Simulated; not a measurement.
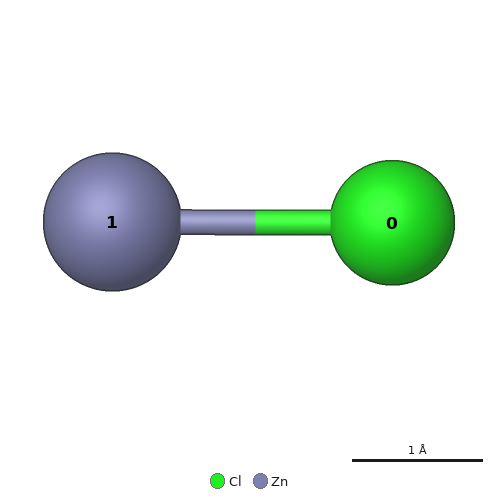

The structure as it stands in the input. Atoms are numbered from 0, in the order of the input.

Input file:

```yaml
crystal:
  periodic: [false, false, false]
  atoms:
    - {symbol: Cl, position_ang: [-0.905120, 0.273743, -0.474600]}
    - {symbol: Zn, position_ang: [0.934520, -0.333943, 0.478600]}
basis:
  gaussian: {orbitals: "6-31G*"}
magnetization: {spin_polarized: true, initial_magnetization: 1}
hamiltonian: {xc: {name: revPBE}, dispersion: d3bjatm}
md: {timestep: 2 fs, n_steps: 50, ensemble: nvt_langevin, temperature: 300, initial_velocities: maxwell_boltzmann, friction: 0.01, seed: 696}
```

It was started with:

```sh
dft run in.yaml --threads 2 --pin off --events-out ev --progress --plain --max-ram 32768MiB --backend cpu
```

What the program printed (its end):

```
mean field -60927.38287739 eV, -2239.0400226808 hartree, gradient 7.5e-5 eV, S^2 0.751307; 0 other end points of the search recorded, 0 dependent functions left out
the calculation of the forces begins
reference -60927.38291730 eV, -2239.0400241475 hartree; 24, 23 occupied and 31, 32 virtual orbitals, 609 factors
md step    49: t =    98.00 fs  T =   340.3 K  F+E_penalty+E_count = -60927.45523578 eV  E_kin = 0.087978 eV  (27 SCF iters)
these checks for a lower state are left out or cut short: starts, cluster_reference, orbital_swaps, neighbouring_geometries, increment
609 factors; their error is unknown
mean field -60927.38610957 eV, -2239.0401414612 hartree, gradient 7.7e-5 eV, S^2 0.751300; 0 other end points of the search recorded, 0 dependent functions left out
the calculation of the forces begins
reference -60927.38614946 eV, -2239.0401429271 hartree; 24, 23 occupied and 31, 32 virtual orbitals, 609 factors
609 factors; their error is unknown
mean field -60927.38610957 eV, -2239.0401414612 hartree, gradient 7.7e-5 eV, S^2 0.751300; 1 other end points of the search recorded, 0 dependent functions left out
the calculation of the forces begins
reference -60927.38614946 eV, -2239.0401429271 hartree; 24, 23 occupied and 31, 32 virtual orbitals, 609 factors
md step    50: t =   100.00 fs  T =   333.5 K  F+E_penalty+E_count = -60927.45837607 eV  E_kin = 0.086210 eV  (26 SCF iters)
Total energy: -60927.45841595 eV, -2239.0427986717 hartree
Atom 0 at    -0.843927     0.227361    -0.618562 Å, force     0.181440    -0.069709     0.125210 eV/Å
Atom 1 at     0.866295    -0.429706     0.561650 Å, force    -0.181440     0.069709    -0.125210 eV/Å
Dipole moment:     0.468821    -0.180121     0.323530 e Å
```

The calculation finished and met its thresholds.

The run behind this (2 atoms in its input) took 1.8 min of wall time on 2 threads (processor not recorded). The program was a development build.
